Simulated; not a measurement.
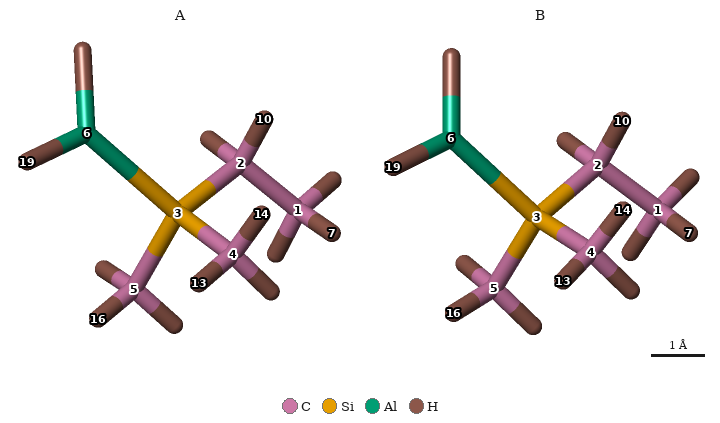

Two geometries of C₄H₁₃AlSi, drawn at one scale. One is the start of a relaxation, the other its converged end. The picture is a stick view, seen at a tilt.

Computed with RKS B3LYP-D4/6-31G. Settings: no spin polarisation; force threshold 0.015 eV/Å; at most 40 steps.

> Which of the two is the end point?

Structure A is the relaxed one. The run was meant to prepare an end point of a later path (torsion) calculation, from a guessed geometry; whether the relaxed structure still is that end point isn't judged here. Over 5 accepted moves (7 points after the start) the energy falls by 0.679 eV. The largest force component goes from 3.4 to 0.0065 eV/Å. The line search rejected the trial steps at points 2, 6 of the run, counted from 0. The atom that moves furthest after the best rigid fit is an H atom (0.25 Å). By element the largest moves are H 0.25 Å, Al 0.16 Å, C 0.10 Å, Si 0.09 Å. Near-neighbour distances that change, for instance: Al–Si 2.371 → 2.479 Å, C–Si 1.845 → 1.932 Å, C–H 1.016 → 1.095 Å, C–H 1.168 → 1.097 Å. Bond angles that change, for instance: C–C–H 104.2° → 111.4°, H–C–H 115.1° → 108.3°, H–C–H 112.9° → 107.4°.

The B3LYP-D4/6-31G relaxation behind this (19 atoms in its input) needed 75 s on one thread of Arm Neoverse V1, with a peak memory of 0.24 GiB. Command: `dft run input.yaml --threads 1 --pin off --max-ram 2048MiB --backend cpu --events-out ev --progress --plain --runs-dir out`. The host was shared, so the time is rough. The program was a development build.
